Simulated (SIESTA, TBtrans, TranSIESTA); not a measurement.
## C6 chain between two Fe chains: electron transport

Aim: how much does the transmission of C6 chain between two Fe chains hang on the level of theory, and what does each level cost? The current runs along the third cell vector; the first and last atoms are layers of the leads.

Calculated with SIESTA 5.4.2, TranSIESTA 5.4.2 and TBtrans 5.4.2; PBE, numerical atomic orbitals (DZP), PseudoDojo norm-conserving files converted to PSML; other levels are named step by step, in the first sound run; inputs show where later runs differ.

### Step 1. Set-up

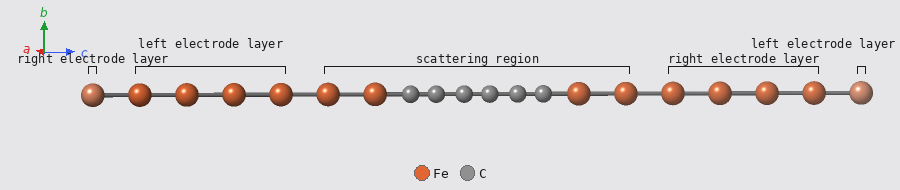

The starting structure, seen from the side, with the c axis across the page (iron orange, carbon grey). Some periodic images of atoms are drawn too.

The cell holds 18 atoms: 12 Fe and 6 C. Its edges and angles: a = 9.000 Å, b = 9.000 Å, c = 34.640 Å, α = 90.0°, β = 90.0°, γ = 90.0°. Regions: left electrode layer, 4 atoms (4 Fe); scattering region, 10 atoms (4 Fe and 6 C); right electrode layer, 4 atoms (4 Fe). Vacuum lies along a and b. The structure's axis is c.

Coordinates:

```xyz
18
Lattice="9.0000 0.0000 0.0000 0.0000 9.0000 0.0000 0.0000 0.0000 34.6404" Properties=species:S:1:pos:R:3
Fe    4.5000    4.5000    1.1300
Fe    4.5000    4.5000    3.3900
Fe    4.5000    4.5000    5.6500
Fe    4.5000    4.5000    7.9100
Fe    4.5000    4.5000   10.1700
Fe    4.5000    4.5000   12.4300
C     4.5000    4.5000   14.1352
C     4.5000    4.5000   15.3652
C     4.5000    4.5000   16.7052
C     4.5000    4.5000   17.9352
C     4.5000    4.5000   19.2752
C     4.5000    4.5000   20.5052
Fe    4.5000    4.5000   22.2104
Fe    4.5000    4.5000   24.4704
Fe    4.5000    4.5000   26.7304
Fe    4.5000    4.5000   28.9904
Fe    4.5000    4.5000   31.2504
Fe    4.5000    4.5000   33.5104
```

### Step 2. Bulk run of the lead

The half-infinite leads enter through self-energies, which come from the Hamiltonian of one bulk principal layer. This run also gives the lead's Fermi level, to which the junction is matched.

ELEC.fdf reads:

```
SystemLabel ELEC
NumberOfAtoms 4
NumberOfSpecies 2
%block ChemicalSpeciesLabel
  1 26 Fe
  2 6 C
%endblock ChemicalSpeciesLabel
LatticeConstant 1.0 Ang
%block LatticeVectors
  9.000000 0.000000 0.000000
  0.000000 9.000000 0.000000
  0.000000 0.000000 9.040000
%endblock LatticeVectors
AtomicCoordinatesFormat Ang
%block AtomicCoordinatesAndAtomicSpecies
  4.500000 4.500000 1.130000 1
  4.500000 4.500000 3.390000 1
  4.500000 4.500000 5.650000 1
  4.500000 4.500000 7.910000 1
%endblock AtomicCoordinatesAndAtomicSpecies
%block DM.InitSpin
  1 3.00
  2 3.00
  3 3.00
  4 3.00
%endblock DM.InitSpin
XC.Functional GGA
XC.Authors PBE
PAO.BasisSize DZP
PAO.EnergyShift 0.01 Ry
PAO.SplitNorm 0.15
Mesh.Cutoff 300 Ry
ElectronicTemperature 300 K
Spin polarized
MaxSCFIterations 200
SCF.MustConverge true
SCF.DM.Tolerance 0.0001
SCF.H.Tolerance 0.001 eV
SCF.Mixer.Method Pulay
SCF.Mixer.Weight 0.05
SCF.Mixer.History 10
WriteMullikenPop 1
%block kgrid.MonkhorstPack
  1 0 0 0.0
  0 1 0 0.0
  0 0 34 0.0
%endblock kgrid.MonkhorstPack
Diag.ParallelOverK true
TS.HS.Save true
```

Started as:

```sh
$ OMP_NUM_THREADS=1 mpirun -n 4 siesta ELEC.fdf > dzp.lead.out
```

What it wrote:

```text
[set-up: chosen lines alone; mixer, timer, moment and ruler lines and repeats of a warning are left out throughout]
                           *  WELCOME TO SIESTA  *
reinit: Reading from file ELEC.fdf
reinit: System Label: ELEC
Semicore shell(s) with  8 electrons included in the valence for Fe
%block PAO.Basis                 # Define Basis set
# WARNING: This information might be incomplete!
Fe                    5                    # Species label, number of l-shells
 n=3   0   1                         # n, l, Nzeta
   2.379
   1.000
 n=4   0   2                         # n, l, Nzeta
   6.575      4.796
   1.000      1.000
 n=3   1   1                         # n, l, Nzeta
   2.635
   1.000
 n=4   1   1                         # n, l, Nzeta
   6.575
   1.000
 n=3   2   2                         # n, l, Nzeta
   4.098      2.575
   1.000      1.000
C                     2                    # Species label, number of l-shells
 n=2   0   2                         # n, l, Nzeta
   4.484      3.048
   1.000      1.000
 n=2   1   2 P   1                   # n, l, Nzeta, Polarization, NzetaPol
   5.436      3.692
   1.000      1.000
%endblock PAO.Basis
siesta: System type = chain
initatomlists: Number of atoms, orbitals, and projectors:      4    76    72
redata: Spin configuration                          = collinear
redata: Mesh Cutoff                                 =   300.0000 Ry
redata: Max. number of SCF Iter                     =      200
Total number of electrons:    64.000000
siesta: k-grid: Number of k-points = 18
Attempting to read DM from file... Failed...
InitMesh: MESH = 96 x 96 x 96 = 884736
InitMesh: Mesh cutoff (required, used) =   300.000   311.679 Ry
[...]
iscf     Eharris(eV)        E_KS(eV)     FreeEng(eV)     dDmax    Ef(eV) dHmax(eV)
   scf:    1   -13612.523398   -13616.305784   -13616.315843  0.720343 -1.815378  9.768020
   scf:    2   -13619.830004   -13618.146251   -13618.155286  0.062327 -2.024985  7.901069
   scf:    3   -13622.608933   -13621.326825   -13621.335151  0.212803 -2.861040  1.472170
   scf:    4   -13618.617360   -13620.463773   -13620.488527  0.132366 -3.441608  4.224205
   scf:    5   -13621.651218   -13621.496449   -13621.504880  0.157663 -2.702054  0.610461
   scf:    6   -13621.499489   -13621.497973   -13621.506482  0.001815 -2.698699  0.586705
   scf:    7   -13621.519752   -13621.513777   -13621.522493  0.028271 -2.833326  0.173825
   scf:    8   -13621.501623   -13621.508403   -13621.517233  0.008535 -2.869491  0.357656
   scf:    9   -13621.517960   -13621.515255   -13621.523896  0.012334 -2.802046  0.023244
   scf:   10   -13621.515258   -13621.515278   -13621.523911  0.001027 -2.794637  0.013887
   scf:   11   -13621.515259   -13621.515275   -13621.523918  0.000860 -2.798413  0.006354
mix: Pulay -- inversion failed, > SVD [rank/size] 5 / 9
   scf:   12   -13621.515281   -13621.515279   -13621.523920  0.000264 -2.797432  0.000304
   scf:   13   -13621.515279   -13621.515279   -13621.523920  0.000005 -2.797426  0.000185
SCF Convergence by DM+H criterion
max |DM_out - DM_in|         :     0.0000046729
max |H_out - H_in|      (eV) :     0.0001848528
SCF cycle converged after 13 iterations
[...]
siesta: E_KS(eV) =           -13621.5153
[...]
Max    0.000000    constrained
[...]
siesta: Final energy (eV):
siesta:  Band Struct. =   -2236.552110
siesta:       Kinetic =    6326.011151
siesta:       Hartree =   11192.382806
siesta:         Edftu =       0.000000
siesta:       Eso     =       0.000000
siesta:    Ext. field =       0.000000
siesta:         Exch. =   -1835.432545
siesta:         Corr. =     -98.585078
siesta:     Bulk bias =       0.000000
siesta:   Exch.-corr. =   -1934.017623
siesta:  Ion-electron =  -29007.725481
siesta:       Ion-ion =    -198.166131
siesta:       Ekinion =       0.000000
siesta: D3 dispersion =       0.000000
siesta:         Total =  -13621.515279
siesta:         Fermi =      -2.797426
[...]
WARNING: BASIS_ENTHALPY and BASIS_HARRIS_ENTHALPY files are deprecated. They will be removed in future releases.
[...]
Mulliken Atomic Populations:
Atom #   charge [q] valence [e]      Sz [e]  Species
     1     0.000000   16.000000    3.389785  Fe
     2     0.000000   16.000000    3.389785  Fe
     3    -0.000000   16.000000    3.389785  Fe
     4    -0.000000   16.000000    3.389785  Fe
-------------------------------------------
 Total    -0.000000               13.559139
[...]
Job completed
Job completed
```

Elapsed: 4.8 s, on 4 MPI ranks of Arm Neoverse V1, shared host; peak memory 0.74 GiB.

Numbers from this step:

| Item | Value |
| --- | --- |
| free energy | -13621.5239 eV |
| Fermi energy | -2.797 eV |
| orbitals | 76 |
| largest coupling past the next principal layer | 0 eV |

SIESTA lists orbital radii in bohr. The longest on the lead's atoms, 6.58 bohr, is 3.48 Å, so two such orbitals overlap up to 6.96 Å; the nearest atoms of layers two apart are 11.30 Å apart. The projectors of the pseudopotentials let the Hamiltonian reach a little farther than the overlap.

The open system couples each principal layer to its neighbours alone. The stored Hamiltonian has no element past the next layer.

(Continued in part 2 of 5.)

[Logs are printed without paths, hosts, clocks, repeated set-up lines and the standing remarks that a program may print on its own settings, such as how far it seeks lower states.]

[Hosts, paths, dates, database ids (printed as entryN), source tags and the programs' standing remarks are cut or masked in the printed files.]

[The hand estimate by Mott's formula is printed only where it lies within 25 % of the full integral.]
